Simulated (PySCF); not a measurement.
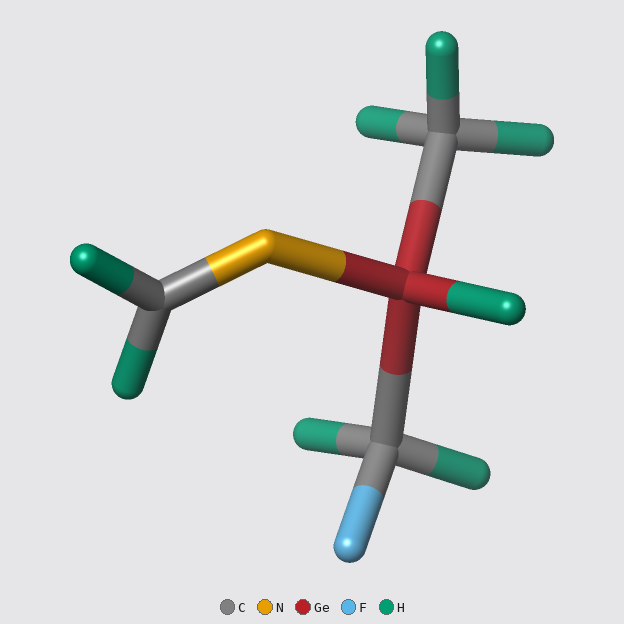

Computed geometry: GFN2-xTB optimisation. No frequency run is at hand to confirm it as a minimum.

Give the structural formula.

SMILES: C=[N][Ge@H]([CH3])[CH2]F

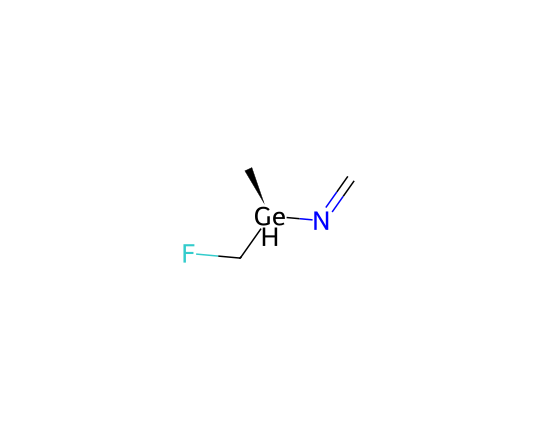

Cost: the TDDFT PBE0/def2-SVPD run behind this (14 atoms in its input) took 66 s on one thread of Arm Neoverse N1, with a peak memory of 0.82 GiB. The host was shared with other jobs, which can slow a run.
